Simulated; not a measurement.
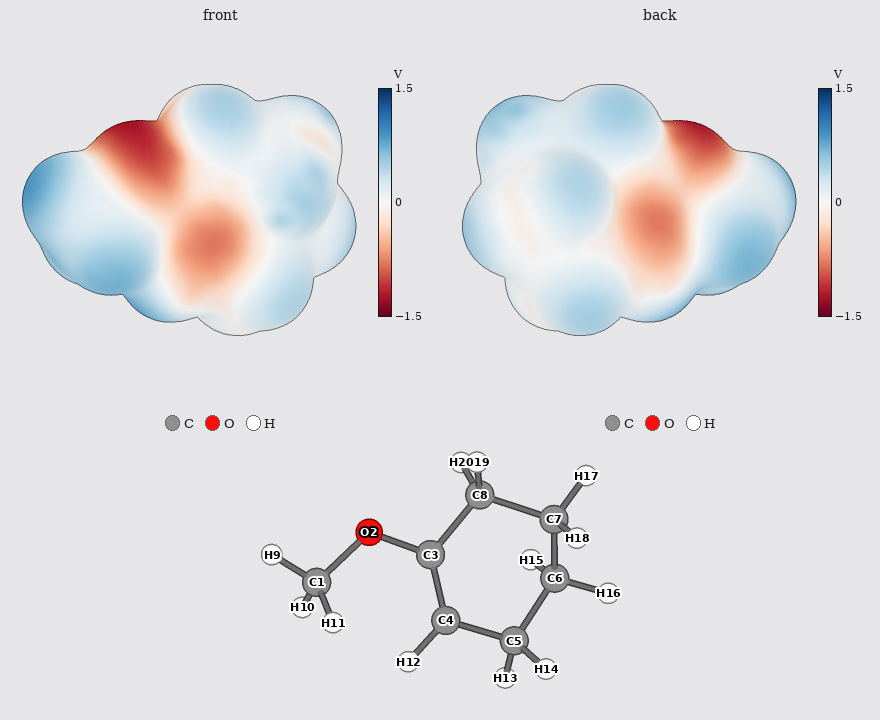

*C$_{7}$H$_{12}$O. The electrostatic potential painted on the density surface at 0.002 e/bohr³, seen from the front and from behind; the colour scale runs from red (negative) to blue (positive). The bare structure is drawn below in the same view.*

Geometry: PBE0-D4/def2-TZVP.

Computed with an electronic-structure code, RKS PBE0-D4/def2-TZVPP.

The calculation's input:

```
crystal:
  periodic: [false, false, false]
  atoms:
    - {symbol: C, position_ang: [-1.348265, -1.318160, 2.348914]}
    - {symbol: O, position_ang: [-0.362592, -0.359184, 2.066381]}
    - {symbol: C, position_ang: [-0.089932, -0.112456, 0.760644]}
    - {symbol: C, position_ang: [-0.656513, -0.725893, -0.280829]}
    - {symbol: C, position_ang: [-0.327814, -0.371944, -1.700280]}
    - {symbol: C, position_ang: [0.416374, 0.950500, -1.810288]}
    - {symbol: C, position_ang: [1.523593, 1.026931, -0.772500]}
    - {symbol: C, position_ang: [0.944701, 0.958329, 0.632055]}
    - {symbol: H, position_ang: [-1.440426, -1.357578, 3.433388]}
    - {symbol: H, position_ang: [-2.312789, -1.038592, 1.909838]}
    - {symbol: H, position_ang: [-1.062398, -2.307164, 1.972955]}
    - {symbol: H, position_ang: [-1.384867, -1.512378, -0.123202]}
    - {symbol: H, position_ang: [-1.250432, -0.329121, -2.289259]}
    - {symbol: H, position_ang: [0.273196, -1.172141, -2.154376]}
    - {symbol: H, position_ang: [-0.285683, 1.776294, -1.645744]}
    - {symbol: H, position_ang: [0.820813, 1.073420, -2.818797]}
    - {symbol: H, position_ang: [2.107931, 1.943350, -0.890250]}
    - {symbol: H, position_ang: [2.214545, 0.189328, -0.921711]}
    - {symbol: H, position_ang: [1.728029, 0.768297, 1.372029]}
    - {symbol: H, position_ang: [0.492517, 1.918168, 0.911041]}
basis:
  gaussian: {orbitals: def2-TZVPP}
hamiltonian: {xc: pbe0, dispersion: d4}
output: {orbitals: {seedname: orbitals}}
```

Run with:

```sh
dft run in.yaml --threads 2 --pin off --events-out ev --progress --plain --max-ram 22528MiB --backend cuda --devices 0, --max-vram 18GiB
```

**Where is the surface potential most negative and most positive?**

The most negative region (about −1.2 V, or −28 kcal/mol for a unit charge) lies over O2, the most positive (about +0.8 V, or +18 kcal/mol for a unit charge) over H9. O2 is a likely acceptor of a hydrogen bond.

Cost: the PBE0-D4/def2-TZVPP single point behind this (20 atoms in its input) needed 3.4 s on one NVIDIA H100 GPU, with 2 threads of AMD EPYC 7R13. The host and GPU were shared with other jobs. The program was a development build.
